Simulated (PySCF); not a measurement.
## NMR shielding calculation of C2H6F3GeN

C2H6F3GeN, computed with GIAO PBE0/pcSseg-1 NMR shielding, non-relativistic, gas phase (PySCF 2.14.0).

The geometry comes from this level: GFN2-xTB, NEB image 0 of 0 to 8. It belongs to a series of runs on one base structure; here: NEB image 0 of 0 to 8. Figures and captions count atoms from 1; the log counts them from 0 in places.

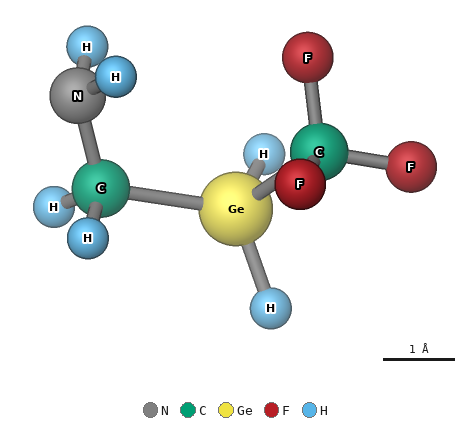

**Figure 1.** The input geometry (ball-and-stick view, seen at a tilt). Sticks mark near contacts. Bond lengths as drawn: C–F 1.34 to 1.35 Å, C–Ge 2.01 to 2.04 Å, C–H 1.09 Å, C–N 1.44 Å, Ge–H 1.51 Å and H–N 1.01 Å.

Input file
```
{"job": {"kind": "nmr", "xc": "PBE0", "basis": "pcSseg-1", "pop": false}, "charge": 0, "multiplicity": 1}
N      1.644200     0.392000     1.098900
C      1.379500     0.535000    -0.304500
Ge    -0.221800    -0.492900    -1.034600
C     -1.746300    -0.141100     0.232500
F     -2.914800    -0.660300    -0.177800
F     -1.500500    -0.671800     1.451600
F     -1.960900     1.174000     0.438400
H      1.826600    -0.571600     1.356200
H      0.880600     0.739400     1.668900
H      2.264200     0.219900    -0.861100
H      1.212300     1.592700    -0.524100
H     -0.110800    -1.996000    -0.969200
H     -0.756800    -0.118700    -2.393000
```

The first line tells a small driver script what to run in PySCF; the rest is the geometry in Å.

Machine: 1 CPU thread, shared host.

Run as:
```bash
OMP_NUM_THREADS=1 python <driver script> task.json out
```

Output
```
coarse grid: 53632 points
cycle   1  E = -2509.9696097364  dE =  1.228e-01  |g| = 1.196e+00  |ddm| = 3.207e+00
cycle   2  E = -2509.7879846668  dE =  1.816e-01  |g| = 1.579e+00  |ddm| = 1.389e+00
cycle   3  E = -2510.1343124623  dE = -3.463e-01  |g| = 1.437e-01  |ddm| = 9.283e-01
cycle   4  E = -2510.1372626132  dE = -2.950e-03  |g| = 5.548e-02  |ddm| = 9.506e-02
cycle   5  E = -2510.1375579723  dE = -2.954e-04  |g| = 7.033e-03  |ddm| = 2.933e-02
cycle   6  E = -2510.1375650726  dE = -7.100e-06  |g| = 2.157e-03  |ddm| = 7.580e-03
final grid: 113496 points
cycle   7  E = -2510.1375713624  dE =  5.984e-07  |g| = 3.016e-03  |ddm| = 3.222e-03
cycle   8  E = -2510.1375698266  dE =  1.536e-06  |g| = 4.448e-03  |ddm| = 3.997e-03
cycle   9  E = -2510.1375727627  dE = -2.936e-06  |g| = 1.689e-04  |ddm| = 2.277e-03
cycle  10  E = -2510.1375727686  dE = -5.943e-09  |g| = 3.423e-05  |ddm| = 1.610e-04
cycle  11  E = -2510.1375727688  dE = -1.942e-10  |g| = 5.374e-06  |ddm| = 2.508e-05
```

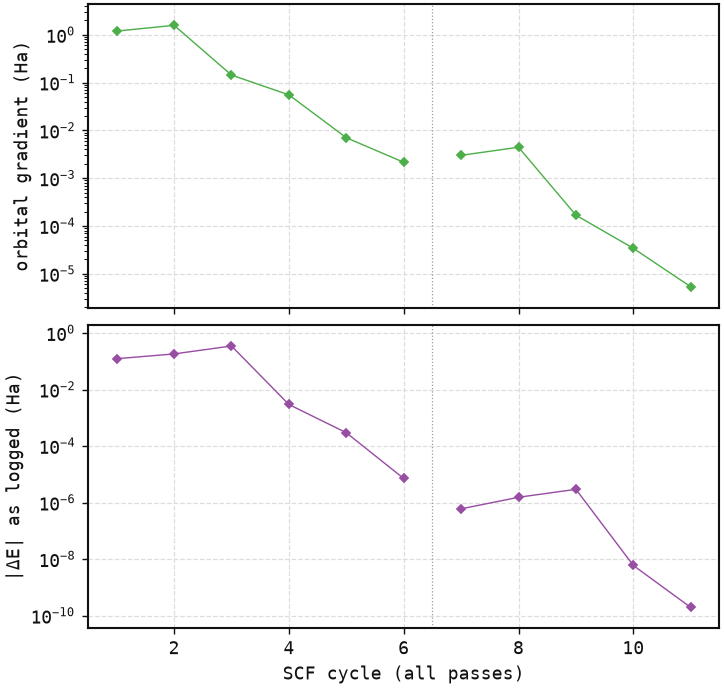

**Figure 2.** Convergence of the self-consistent field: orbital gradient and size of the energy change against the SCF cycle. The dotted line marks the change from a coarse to the final integration grid. The first 6 cycles use a coarse grid, the final grid takes over at cycle 7, and the field converges after 11 cycles in all.

```
converged SCF energy = -2510.1375727688

GIAO shielding tensors (ppm)
atom      isotropic    diamagn.    paramagn.     s11        s22        s33       span
  0 N      237.215     317.585     -80.370    202.908    238.135    270.601     67.693
  1 C      150.843     245.690     -94.848    116.758    152.850    182.919     66.161
  2 Ge    1501.227    2755.607   -1254.380   1414.887   1503.429   1585.365    170.478
  3 C       44.622     247.891    -203.269     37.943     39.122     56.802     18.859
  4 F      232.830     472.507    -239.678    137.470    235.773    325.246    187.776
  5 F      231.294     477.075    -245.781    128.926    241.136    323.821    194.894
  6 F      239.214     476.376    -237.162    138.706    250.484    328.452    189.746
  7 H       31.246      32.196      -0.950     24.890     29.100     39.747     14.857
  8 H       30.644      33.034      -2.390     23.954     29.526     38.451     14.497
  9 H       28.330      28.454      -0.124     22.485     28.050     34.454     11.969
 10 H       28.089      29.004      -0.914     22.641     27.895     33.732     11.091
 11 H       27.616      28.969      -1.353     21.362     23.166     38.319     16.956
 12 H       27.303      28.426      -1.123     20.826     22.194     38.887     18.061
```

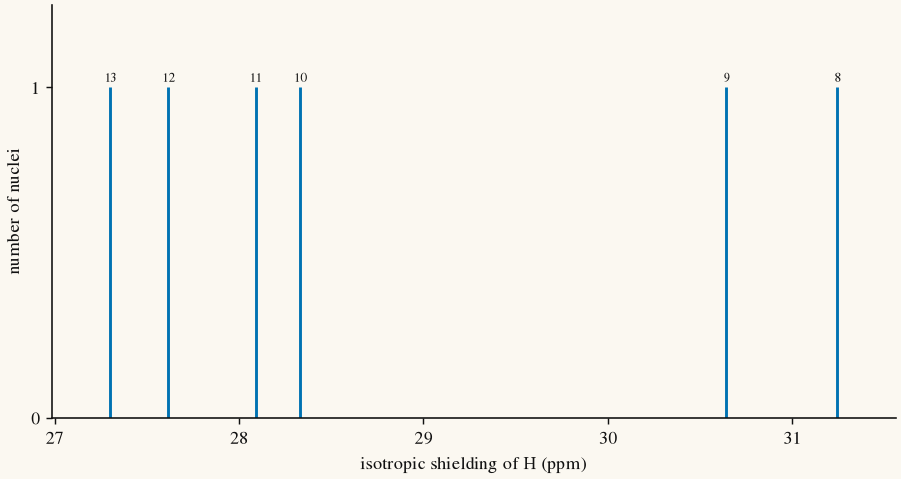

**Figure 3.** Isotropic shieldings of the hydrogen nuclei in this fixed geometry, labelled by atom number; shielding grows to the right, so chemical shift grows to the left. The least shielded is H13 (27.3 ppm), the most shielded H8 (31.2 ppm).

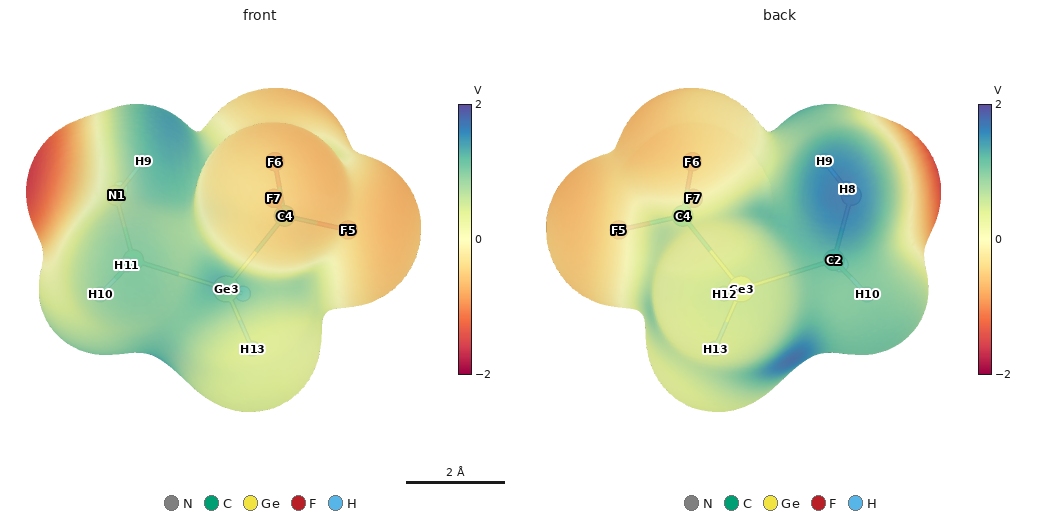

**Figure 4.** The electrostatic potential painted on the density surface at 0.002 e/bohr³, seen face on and from behind; red is negative and blue positive. Its dipole moment is 2.20 D.

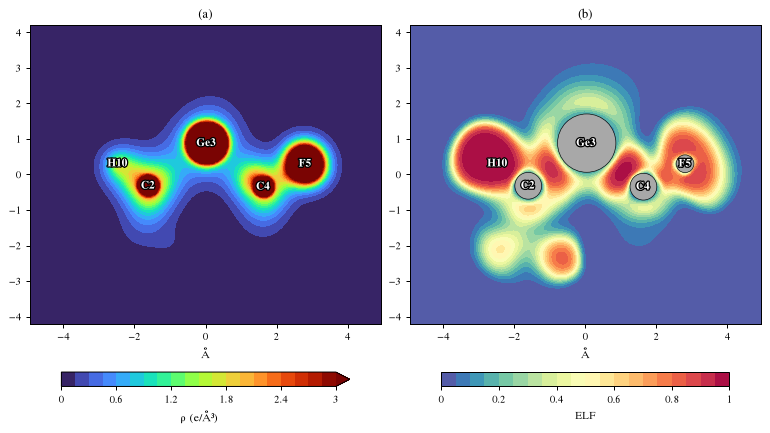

**Figure 5.** (a) total electron density; (b) ELF on the plane of atoms C2, Ge3 and C4. Grey discs, where drawn, cover atomic cores. C–F (1.34 Å): ρ is about 2.4 e/Å³ halfway; the ELF peaks at about 0.85 between the atoms (a polar covalent bond).

Key numbers

| quantity | value |
| --- | --- |
| outcome | converged |
| total energy | −2510.137573 hartree |
| HOMO | −6.79 eV |
| LUMO | 0.51 eV |
| dipole moment | 2.20 D |
| isotropic shielding, N | 237.2 ppm |
| isotropic shielding, C | 44.6 to 150.8 ppm |
| isotropic shielding, Ge | 1501.2 ppm |
| isotropic shielding, F | 231.3 to 239.2 ppm |
| isotropic shielding, H | 27.3 to 31.2 ppm |
| wall time | 79 s |
| peak memory | 0.81 GiB |

Notes

Spin–orbit coupling is left out, which matters for the heavy atoms.

Hardware: one thread of Intel Xeon at 2.5 GHz. The machine was shared with other jobs.
